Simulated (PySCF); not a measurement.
BeCl2···C2H4 (SMILES [Cl][Be][Cl].C=C)

| atom | x (Å) | y (Å) | z (Å) |
| --- | --- | --- | --- |
| Cl | -0.3036 | 1.4110 | -0.9489 |
| Be | -0.1556 | 0.6418 | 0.7493 |
| Cl | 0.7051 | -0.7316 | 1.6820 |
| C | -1.9433 | 1.3248 | 1.9345 |
| C | -0.9070 | 2.1092 | 2.2830 |
| H | -2.1635 | 0.4066 | 2.4850 |
| H | -2.6102 | 1.6043 | 1.1155 |
| H | -0.7083 | 3.0453 | 1.7550 |
| H | -0.2606 | 1.8474 | 3.1239 |

Geometry: PBE0-D3(BJ)/def2-SVPD.

Theory: PySCF, wB97M-D3(BJ)/def2-TZVPD, SCF density, gas phase.

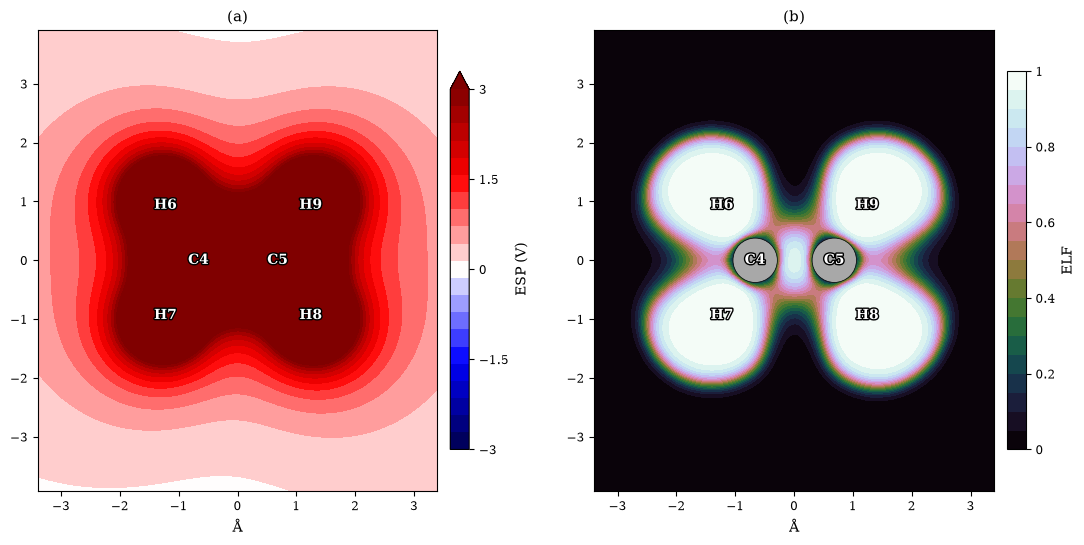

Figure 1. (a) electrostatic potential; (b) electron localisation function on the plane of atoms H8, C5 and H9. Grey discs cover the atomic cores in the ELF map.

Read the bonding off the picture.

Atoms in the plane: C and H.
C–C (1.35 Å): the ELF peaks at about 0.95 between the atoms (a covalent bond).
C–H (1.09 Å): the ELF climbs to about 1 towards the hydrogen, as it does in any bond to H (a covalent bond by its length).
The potential has no marked negative region in this plane.

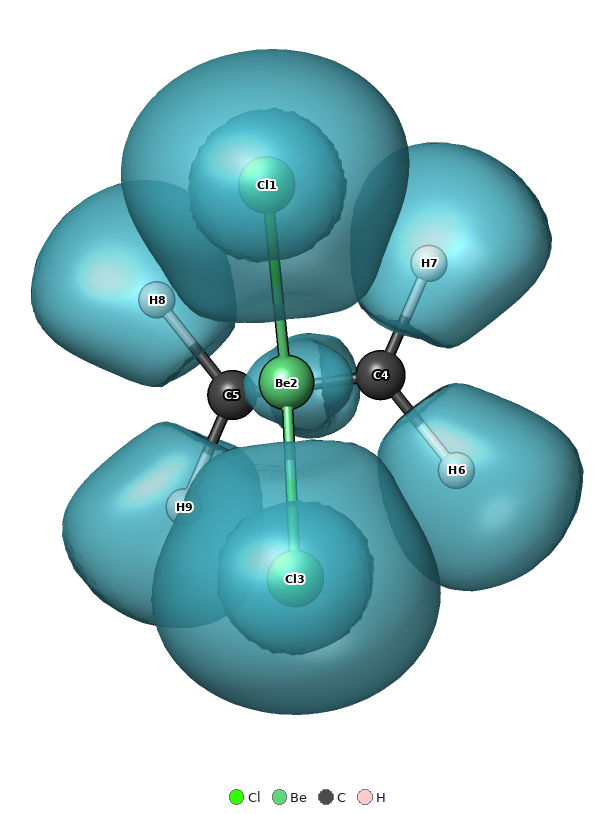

Figure 2. Isosurface of the electron localisation function at 0.75 (cyan), seen at an oblique angle. Core shells and regions of very low density are left out.

Identify the bonds, lone pairs and shells in this picture.

At this value the surface marks out one region between bonded C–C atoms (shared pairs), four regions around hydrogen nuclei and two regions wrapped around Cl (the valence shell of each).


C4···Be2 (2.25 Å): the ELF peaks at about 0.80 between the atoms.

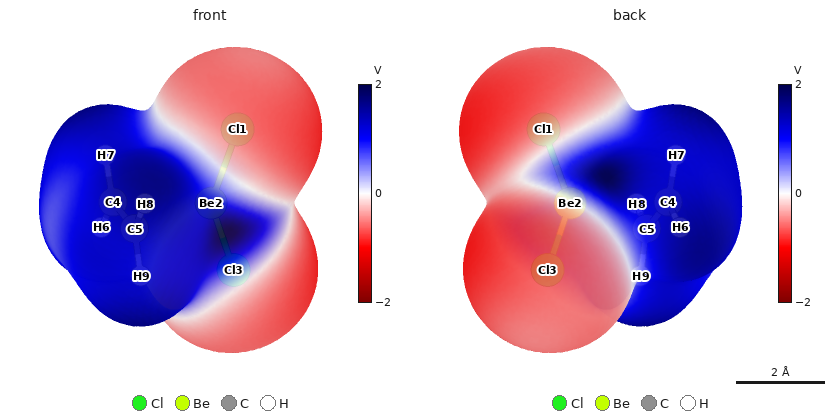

Figure 3. The electrostatic potential painted on the density surface at 0.002 e/bohr³, seen from the front and from behind; the colour scale runs from red (negative) to blue (positive).

Describe the electrostatic potential map.

The most negative region (about −0.9 V) lies over Cl1 and Cl3, the most positive (about +1.9 V) over Be2.

How polar is the complex by this calculation?

Its dipole moment is 4.44 D.

Cost: the PySCF run behind this (9 atoms in its input) needed 56 s of wall time on one thread of Arm Neoverse V2, with a peak memory of 0.62 GiB. The host was shared with other jobs.
